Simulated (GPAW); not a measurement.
## SnS2 (1T monolayer): sheet polarisability

Wanted: the sheet polarisability of SnS2 (1T monolayer), with cost.

Main program and level: GPAW 26.7.0; LDA and many-body steps on it, plane waves.

### 1. The structure

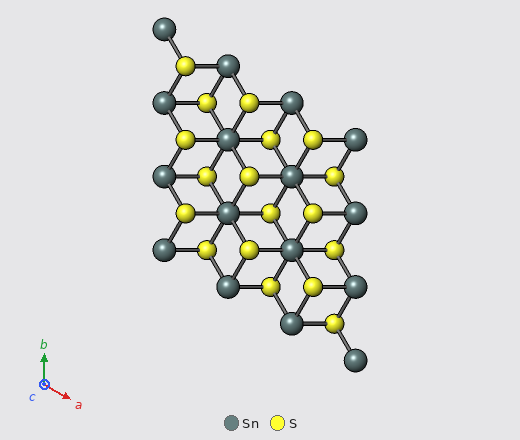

Start, viewed from above; tin teal, sulfur yellow. 3×3×1 cells are drawn. Some periodic images of atoms are drawn too.

The cell holds 3 atoms: 1 Sn and 2 S. Cell: a = 3.613 Å, b = 3.613 Å, c = 13.900 Å, α = 90.0°, β = 90.0°, γ = 120.0°. Vacuum lies along c.

As a file:

```cif
data_structure
_symmetry_space_group_name_H-M 'P 1'
_symmetry_Int_Tables_number 1
_cell_length_a 3.6126
_cell_length_b 3.6126
_cell_length_c 13.9000
_cell_angle_alpha 90.000
_cell_angle_beta 90.000
_cell_angle_gamma 120.000
_cell_volume 157.10
loop_
_atom_site_label
_atom_site_type_symbol
_atom_site_fract_x
_atom_site_fract_y
_atom_site_fract_z
_atom_site_occupancy
Sn1 Sn 0.00000 0.00000 0.50000 1
S2 S 0.33333 0.66667 0.60541 1
S3 S 0.66667 0.33333 0.39459 1
```

The structure was relaxed with LDA. The runs that relaxed it are not among those shown.

### 2. Empty states on the mesh, 12×12×1 mesh, 79 bands

This step: GPAW 26.7.0; DFT, LDA, plane waves, PAW.

The sums over transitions need many empty states on a uniform mesh; this step solves for them.

run.py

```python
import json
import numpy as np
from gpaw.mpi import world
from gpaw import GPAW

calc = GPAW('gs.gpw').fixed_density(kpts={'size': (12, 12, 1), 'gamma': True},
    nbands=92,
    convergence={'bands': 79},
    txt='nscf.txt')
calc.write('full.gpw', mode='all')
res = {}
kpts = calc.get_ibz_k_points()
res['kpts'] = kpts
res['eigenvalues'] = [calc.get_eigenvalues(kpt=k) for k in range(len(kpts))]
res['n_electrons'] = calc.get_number_of_electrons()

if world.rank == 0:
    with open('result.json', 'w') as f:
        json.dump(res, f, default=lambda x: x.tolist())
```

Launch:

```
> mpirun -n 8 gpaw python run.py
```

Numbers of over 12 decimals in the logs are rounded to 6 here.

The log of the run:

```text
Diagonalizing LCAO Hamiltonian
Converting LCAO to pw mode
convergence criteria:
- Maximum integral of absolute [eigenst]ate change: 4e-08 eV^2 / valence electron
maximum number of iterations: 100

SCF iterations
|iter     |     time |      energy | eigst |  dens |
|iter:   1|  |             | +3.83 |       |
|iter:   2|  |             | +2.56 |       |
|iter:   3|  |             | +1.51 |       |
[...]
|iter:  11|  |             | -6.42 |       |
|iter:  12|  |             | -7.13 |       |
|iter:  13|  |             | -7.56c|       |
SCF steps: 13
  __  _  _
 | _ |_)|_||  |
 |__||  | ||/\| - 26.7.0

Input parameters:
  mode=PW(ecut=450.000000),
  convergence={'bands': 79},
  gpts=array([18, 18, 70]),
  kpts=MonkhorstPack(size=(12, 12, 1), gamma=True),
  maxiter=100,
  nbands=92,
  occupations=Occupations(name='fermi-dirac', width=0.001, fixmagmom=False),
  parallel={},
  xc=XC(name='LDA')
# Writing to full.gpw (mode='all')
  [... matrices ...]

timing:  # [seconds]
  Total: 0.090  # ━━━━━━━━━━━━━━━━━━━━━━━━━━━━━━━━━━━━━━━━━━━━━━━━━━━━━━━━━━━
```

Elapsed: 24 s, on 8 MPI ranks of Arm Neoverse V2, shared host; peak memory 1.4 GiB.

Numbers from this step:

```yaml
gap: 1.482 eV
k_of_the_valence_top: 0.1667, 0, 0
k_of_the_conduction_bottom: 0.5, 0.5, 0
least_direct_gap: 1.760 eV
k_points_computed: 19
lowest_point_of_the_top_converged_band_above_the_valence_top: 31.16 eV
```

On this mesh the gap is 1.482 eV.

### 3. RPA response

The response function is computed on a frequency grid, with local fields up to the given cutoff.

This step: linear response, RPA, on LDA, plane waves, PAW.

run.py

```python
import json
import numpy as np
from gpaw.mpi import world
from gpaw.response.df import DielectricFunction

df = DielectricFunction('full.gpw',
    ecut=50,
    nbands=79,
    eta=0.2,
    frequencies={'type': 'nonlinear', 'domega0': 0.05, 'omega2': 10.0},
    intraband=False,
    truncation='2D',
    txt='df.txt')
res = {'optical': {}, 'eels': []}
for d in 'x':
    y0, y = df.get_polarizability(direction=d, xc='RPA', filename=None)
    res['optical'][d] = [y0.real, y0.imag, y.real, y.imag]
res['w'] = df.get_frequencies()
for q_c in [[0.0833333333, 0, 0], [0.25, 0, 0], [0.5, 0, 0], [0.75, 0, 0], [1.25, 0, 0]]:
    res['eels'].append(df.get_eels_spectrum(q_c=q_c, xc='RPA', filename=None))

if world.rank == 0:
    with open('result.json', 'w') as f:
        json.dump(res, f, default=lambda x: x.tolist())
```

Launch:

```
> mpirun -n 8 gpaw python run.py
```

The log of the run:

```text
Using integrator: PointIntegrator
NonLinearFrequencyDescriptor(from 0.000 to 54.704 eV, 336 points)
Nonperiodic BCs:  [False False  True]
Using integrator: PointIntegrator
NonLinearFrequencyDescriptor(from 0.000 to 54.704 eV, 336 points)
Nonperiodic BCs:  [False False  True]

Calculating chi0 body with:
    Ground state adapter containing:
    Number of spins: 1
    Number of kpoints: 144
    Number of irreducible kpoints: 19
    Number of completely occupied states: 13
    Number of partially occupied states: 13
    Occupied states memory: 4.498901 M / cpu

    Linear response parametrization:
    q_c: [0.0, 0.0, 0.0]
    Number of frequency points: 336
    Planewave cutoff: 50.0
    Number of bands: 79
    Number of planewaves: 125
    Broadening (eta): 0.2
    comm.size: 8
    kncomm.size: 8
    blockcomm.size: 1

    Memory estimate of potentially large arrays:
        chi0_wGG: 80.108642578125 M / cpu
Integrating chi0 body.

Symmetries of q_c:
    Direct symmetries (Uq -> q): 12
    Indirect symmetries (TUq -> q): 0
In total 12 allowed symmetries.

  [... matrices ...]
19 groups of equivalent kpoints. 86.805556% reduction.

Integral kind: spectral function

Calculating chi0 optical extensions with:
    Ground state adapter containing:
    Number of spins: 1
    Number of kpoints: 144
    Number of irreducible kpoints: 19
    Number of completely occupied states: 13
    Number of partially occupied states: 13
    Occupied states memory: 4.498901 M / cpu

    Linear response parametrization:
    Number of frequency points: 336
    Planewave cutoff: 50.0
    Number of bands: 79
    Number of planewaves: 125
    Broadening (eta): 0.2
Integrating chi0 head and wings.

Symmetries of q_c:
    Direct symmetries (Uq -> q): 12
    Indirect symmetries (TUq -> q): 0
In total 12 allowed symmetries.

  [... matrices ...]
19 groups of equivalent kpoints. 86.805556% reduction.

Integral kind: spectral function wings

Calculating chi0 body with:
    Ground state adapter containing:
    Number of spins: 1
    Number of kpoints: 144
    Number of irreducible kpoints: 19
    Number of completely occupied states: 13
    Number of partially occupied states: 13
    Occupied states memory: 4.498901 M / cpu

    Linear response parametrization:
    q_c: [0.0833333333, 0.0, 0.0]
    Number of frequency points: 336
    Planewave cutoff: 50.0
    Number of bands: 79
    Number of planewaves: 119
    Broadening (eta): 0.2
    comm.size: 8
    kncomm.size: 8
    blockcomm.size: 1

    Memory estimate of potentially large arrays:
        chi0_wGG: 72.602783203125 M / cpu
Integrating chi0 body.

Symmetries of q_c:
    Direct symmetries (Uq -> q): 2
    Indirect symmetries (TUq -> q): 0
In total 2 allowed symmetries.

  [... matrices ...]
78 groups of equivalent kpoints. 45.833333% reduction.

Integral kind: spectral function

[... 4 further calls ...]
```

It took 30 s on 8 MPI ranks; peak memory 4 GiB; 3.7 min of CPU time.

Numbers from this step:

```
static polarisability of the sheet (Å) : 3.323
the same without local fields          : 3.803
```

The static value is 3.32.

The Im polarisability of the sheet has structure finer than the step of the table below, so its rows give means over 2.5 eV, whole bins alone (the curve runs from 0 to 39.8 eV). Peaks (eV: height): xx, no local fields 5.00: 7.18; xx, local fields 5.00: 6.40, 6.80: 4.06.

RPA, broadening 0.2 eV. Im polarisability of the sheet against photon energy; means over each step:

```
photon energy (eV)  xx, no local fields (Å)  xx, local fields (Å)
               2.5                     1.42                  1.22
               5.0                     5.93                  4.98
               7.5                     2.90                  2.66
              10.0                     1.42                  1.27
              12.5                    0.599                 0.572
              15.0                    0.287                 0.365
              17.5                    0.147                 0.206
              20.0                   0.0853                 0.156
              22.5                   0.0498                 0.115
              25.0                   0.0575                0.0970
              27.5                   0.0931                 0.118
              30.0                   0.0334                0.0629
              32.5                   0.0359                0.0537
              35.0                   0.0282                0.0288
              37.5                   0.0257                0.0241
```

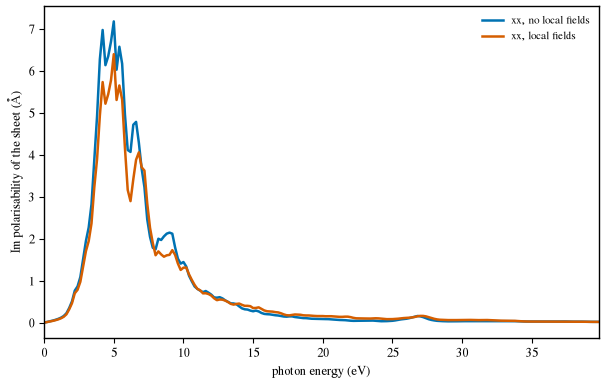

Im polarisability of the sheet, plotted against photon energy.

### 4. RPA response, local-field cutoff (12×12×1 mesh, 79 bands, screening to 5 eV, broadening 0.2 eV)

Edit run.py of step 3 so:

```diff
@@ -6,3 +6,3 @@
 df = DielectricFunction('full.gpw',
-    ecut=50,
+    ecut=5,
     nbands=79,
@@ -18,3 +18,3 @@
 res['w'] = df.get_frequencies()
-for q_c in [[0.0833333333, 0, 0], [0.25, 0, 0], [0.5, 0, 0], [0.75, 0, 0], [1.25, 0, 0]]:
+for q_c in [[0.5, 0, 0]]:
     res['eels'].append(df.get_eels_spectrum(q_c=q_c, xc='RPA', filename=None))
```

Launch:

```
> mpirun -n 8 gpaw python run.py
```

The log of the run:

```text
Using integrator: PointIntegrator
NonLinearFrequencyDescriptor(from 0.000 to 54.704 eV, 336 points)
Nonperiodic BCs:  [False False  True]
Using integrator: PointIntegrator
NonLinearFrequencyDescriptor(from 0.000 to 54.704 eV, 336 points)
Nonperiodic BCs:  [False False  True]

Calculating chi0 body with:
    Ground state adapter containing:
    Number of spins: 1
    Number of kpoints: 144
    Number of irreducible kpoints: 19
    Number of completely occupied states: 13
    Number of partially occupied states: 13
    Occupied states memory: 4.498901 M / cpu

    Linear response parametrization:
    q_c: [0.0, 0.0, 0.0]
    Number of frequency points: 336
    Planewave cutoff: 5.0
    Number of bands: 79
    Number of planewaves: 5
    Broadening (eta): 0.2
    comm.size: 8
    kncomm.size: 8
    blockcomm.size: 1

    Memory estimate of potentially large arrays:
        chi0_wGG: 0.128173828125 M / cpu
Integrating chi0 body.

Symmetries of q_c:
    Direct symmetries (Uq -> q): 12
    Indirect symmetries (TUq -> q): 0
In total 12 allowed symmetries.

  [... matrices ...]
19 groups of equivalent kpoints. 86.805556% reduction.

Integral kind: spectral function

Calculating chi0 optical extensions with:
    Ground state adapter containing:
    Number of spins: 1
    Number of kpoints: 144
    Number of irreducible kpoints: 19
    Number of completely occupied states: 13
    Number of partially occupied states: 13
    Occupied states memory: 4.498901 M / cpu

    Linear response parametrization:
    Number of frequency points: 336
    Planewave cutoff: 5.0
    Number of bands: 79
    Number of planewaves: 5
    Broadening (eta): 0.2
Integrating chi0 head and wings.

Symmetries of q_c:
    Direct symmetries (Uq -> q): 12
    Indirect symmetries (TUq -> q): 0
In total 12 allowed symmetries.

  [... matrices ...]
19 groups of equivalent kpoints. 86.805556% reduction.

Integral kind: spectral function wings

Calculating chi0 body with:
    Ground state adapter containing:
    Number of spins: 1
    Number of kpoints: 144
    Number of irreducible kpoints: 19
    Number of completely occupied states: 13
    Number of partially occupied states: 13
    Occupied states memory: 4.498901 M / cpu

    Linear response parametrization:
    q_c: [0.5, 0.0, 0.0]
    Number of frequency points: 336
    Planewave cutoff: 5.0
    Number of bands: 79
    Number of planewaves: 6
    Broadening (eta): 0.2
    comm.size: 8
    kncomm.size: 8
    blockcomm.size: 1

    Memory estimate of potentially large arrays:
        chi0_wGG: 0.1845703125 M / cpu
Integrating chi0 body.

Symmetries of q_c:
    Direct symmetries (Uq -> q): 4
    Indirect symmetries (TUq -> q): 0
In total 4 allowed symmetries.

  [... matrices ...]
43 groups of equivalent kpoints. 70.138889% reduction.

Integral kind: spectral function
```

Wall time 8.1 s (8 MPI ranks); peak memory 2.2 GiB; 57 s of CPU time.

This step gave:

* static polarisability of the sheet (Å): 3.803
* the same without local fields: 3.803

The static value is 3.80.

### 5. RPA response, fewer bands (12×12×1 mesh, 18 bands, screening to 50 eV, broadening 0.2 eV)

Edit run.py of step 4 so:

```diff
@@ -6,4 +6,4 @@
 df = DielectricFunction('full.gpw',
-    ecut=5,
-    nbands=79,
+    ecut=50,
+    nbands=18,
     eta=0.2,
@@ -18,3 +18,3 @@
 res['w'] = df.get_frequencies()
-for q_c in [[0.5, 0, 0]]:
+for q_c in []:
     res['eels'].append(df.get_eels_spectrum(q_c=q_c, xc='RPA', filename=None))
```

Launch:

```
> mpirun -n 8 gpaw python run.py
```

The log of the run:

```text
Using integrator: PointIntegrator
NonLinearFrequencyDescriptor(from 0.000 to 29.368 eV, 266 points)
Nonperiodic BCs:  [False False  True]
Using integrator: PointIntegrator
NonLinearFrequencyDescriptor(from 0.000 to 29.368 eV, 266 points)
Nonperiodic BCs:  [False False  True]

Calculating chi0 body with:
    Ground state adapter containing:
    Number of spins: 1
    Number of kpoints: 144
    Number of irreducible kpoints: 19
    Number of completely occupied states: 13
    Number of partially occupied states: 13
    Occupied states memory: 4.498901 M / cpu

    Linear response parametrization:
    q_c: [0.0, 0.0, 0.0]
    Number of frequency points: 266
    Planewave cutoff: 50.0
    Number of bands: 18
    Number of planewaves: 125
    Broadening (eta): 0.2
    comm.size: 8
    kncomm.size: 8
    blockcomm.size: 1

    Memory estimate of potentially large arrays:
        chi0_wGG: 63.419342 M / cpu
Integrating chi0 body.

Symmetries of q_c:
    Direct symmetries (Uq -> q): 12
    Indirect symmetries (TUq -> q): 0
In total 12 allowed symmetries.

  [... matrices ...]
19 groups of equivalent kpoints. 86.805556% reduction.

Integral kind: spectral function

Calculating chi0 optical extensions with:
    Ground state adapter containing:
    Number of spins: 1
    Number of kpoints: 144
    Number of irreducible kpoints: 19
    Number of completely occupied states: 13
    Number of partially occupied states: 13
    Occupied states memory: 4.498901 M / cpu

    Linear response parametrization:
    Number of frequency points: 266
    Planewave cutoff: 50.0
    Number of bands: 18
    Number of planewaves: 125
    Broadening (eta): 0.2
Integrating chi0 head and wings.

Symmetries of q_c:
    Direct symmetries (Uq -> q): 12
    Indirect symmetries (TUq -> q): 0
In total 12 allowed symmetries.

  [... matrices ...]
19 groups of equivalent kpoints. 86.805556% reduction.

Integral kind: spectral function wings
```

Wall time 4.3 s (8 MPI ranks); peak memory 2.6 GiB.

Numbers from this step:

```
static polarisability of the sheet (Å) : 3.145
the same without local fields          : 3.516
```

### 6. RPA response, scissors (12×12×1 mesh, 79 bands, screening to 50 eV, broadening 0.2 eV)

Edit run.py of step 5 so:

```diff
@@ -7,3 +7,3 @@
     ecut=50,
-    nbands=18,
+    nbands=79,
     eta=0.2,
@@ -12,2 +12,3 @@
     truncation='2D',
+    eshift=1.0,
     txt='df.txt')
```

Launch:

```
> mpirun -n 8 gpaw python run.py
```

The log of the run:

```text
Using integrator: PointIntegrator
NonLinearFrequencyDescriptor(from 0.000 to 54.704 eV, 336 points)
Nonperiodic BCs:  [False False  True]
Using integrator: PointIntegrator
NonLinearFrequencyDescriptor(from 0.000 to 54.704 eV, 336 points)
Nonperiodic BCs:  [False False  True]

Calculating chi0 body with:
    Ground state adapter containing:
    Number of spins: 1
    Number of kpoints: 144
    Number of irreducible kpoints: 19
    Number of completely occupied states: 13
    Number of partially occupied states: 13
    Occupied states memory: 4.498901 M / cpu

[...]
Number of spins: 1
    Number of kpoints: 144
    Number of irreducible kpoints: 19
    Number of completely occupied states: 13
    Number of partially occupied states: 13
    Occupied states memory: 4.498901 M / cpu

    Linear response parametrization:
    Number of frequency points: 336
    Planewave cutoff: 50.0
    Number of bands: 79
    Number of planewaves: 125
    Broadening (eta): 0.2
Integrating chi0 head and wings.

Symmetries of q_c:
    Direct symmetries (Uq -> q): 12
    Indirect symmetries (TUq -> q): 0
In total 12 allowed symmetries.

  [... matrices ...]
19 groups of equivalent kpoints. 86.805556% reduction.

Integral kind: spectral function wings
```

The job ended after 7.3 s (8 MPI ranks; peak memory 3.7 GiB; 51 s of CPU time).

This step gave:

```
static polarisability of the sheet (Å) : 2.789
the same without local fields          : 3.165
```

The static value is 2.79.

The Im polarisability of the sheet has structure finer than the step of the table below, so its rows give means over 2.5 eV, whole bins alone (the curve runs from 0 to 39.8 eV). Peaks (eV: height): xx, no local fields 6.00: 7.14; xx, local fields 6.00: 6.39, 7.80: 4.09.

RPA, broadening 0.2 eV. Im polarisability of the sheet against photon energy; means over each step:

```
photon energy (eV)  xx, no local fields (Å)  xx, local fields (Å)
               2.5                    0.399                 0.360
               5.0                     4.90                  4.16
               7.5                     4.24                  3.76
              10.0                     1.82                  1.58
              12.5                    0.778                 0.773
              15.0                    0.397                 0.444
              17.5                    0.189                 0.260
              20.0                    0.106                 0.176
              22.5                   0.0607                 0.138
              25.0                   0.0439                0.0978
              27.5                    0.108                 0.130
              30.0                   0.0384                0.0720
              32.5                   0.0347                0.0627
              35.0                   0.0324                0.0384
              37.5                   0.0269                0.0251
```

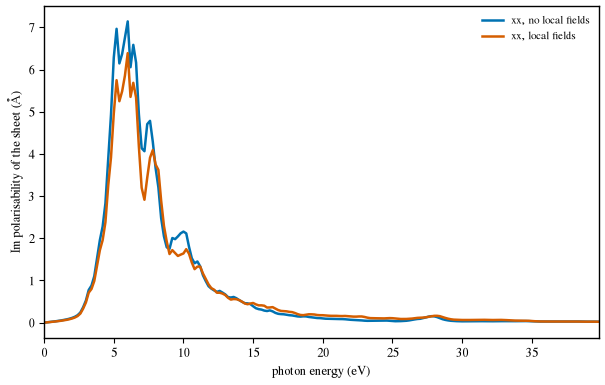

Im polarisability of the sheet, plotted against photon energy.

### 7. RPA response, unknown integration mode (12×12×1 mesh, 79 bands, screening to 30 eV, broadening 0.2 eV)

Edit run.py of step 6 so:

```diff
@@ -6,3 +6,3 @@
 df = DielectricFunction('full.gpw',
-    ecut=50,
+    ecut=30,
     nbands=79,
@@ -12,3 +12,3 @@
     truncation='2D',
-    eshift=1.0,
+    integrationmode='gaussian',
     txt='df.txt')
```

Launch:

```
> mpirun -n 8 gpaw python run.py
```

The log of the run:

```text

--- the script ended with ---
ValueError: Integration mode "gaussian" not implemented.
```

Elapsed: 12 s, on 8 MPI ranks; peak memory 1.2 GiB.

The run stopped with an error after 12 s.

The program's words: ValueError: Integration mode "gaussian" not implemented.

The fault put into this input: unknown integration mode.

### 8. The runs together

Times are wall times on 8 MPI ranks of Arm Neoverse V2, shared host, good to a factor of about two.

The polarisability of a sheet is α = (ε − 1) L / 4π, with L the height of the cell, and does not depend on L.

```
                                                                                            run  static polarisability (Å)  without local fields   time
                                                                                   RPA response                       3.32                  3.80   30 s
RPA response, local-field cutoff (12×12×1 mesh, 79 bands, screening to 5 eV, broadening 0.2 eV)                       3.80                  3.80  8.1 s
      RPA response, fewer bands (12×12×1 mesh, 18 bands, screening to 50 eV, broadening 0.2 eV)                       3.15                  3.52  4.3 s
         RPA response, scissors (12×12×1 mesh, 79 bands, screening to 50 eV, broadening 0.2 eV)                       2.79                  3.17  7.3 s
```

### 9. Results

- RPA response: static polarisability (Å) 3.32
- RPA response, local-field cutoff (12×12×1 mesh, 79 bands, screening to 5 eV, broadening 0.2 eV): static polarisability (Å) 3.80
- RPA response, fewer bands (12×12×1 mesh, 18 bands, screening to 50 eV, broadening 0.2 eV): static polarisability (Å) 3.15
- RPA response, scissors (12×12×1 mesh, 79 bands, screening to 50 eV, broadening 0.2 eV): static polarisability (Å) 2.79

In words: In the optical limit the electronic static polarisability (Å) is 3.32, against 3.80 without local fields. RPA response, local-field cutoff (12×12×1 mesh, 79 bands, screening to 5 eV, broadening 0.2 eV): static polarisability (Å) = 3.80. RPA response, fewer bands (12×12×1 mesh, 18 bands, screening to 50 eV, broadening 0.2 eV): static polarisability (Å) = 3.15. RPA response, scissors (12×12×1 mesh, 79 bands, screening to 50 eV, broadening 0.2 eV): static polarisability (Å) = 2.79. ε(0) converges slowly with a Γ-centred mesh, and this one is not shown settled. Unless a shift is named, the levels are those of the density functional, and only a kernel with a long-range part can bind an exciton.

[Paths, hosts, dates, memory and timing lines, banners, echoed tables and standing remarks are left out of the program output.]

[Logs are printed without paths, hosts, clocks, repeated set-up lines and the standing remarks that a program may print on its own settings, such as how far it seeks lower states.]

[Runs of the session that timed out or met a known fault of the program may be left out.]

[Hosts, paths, dates, database ids (printed as entryN), source tags and the programs' standing remarks are cut or masked in the printed files.]
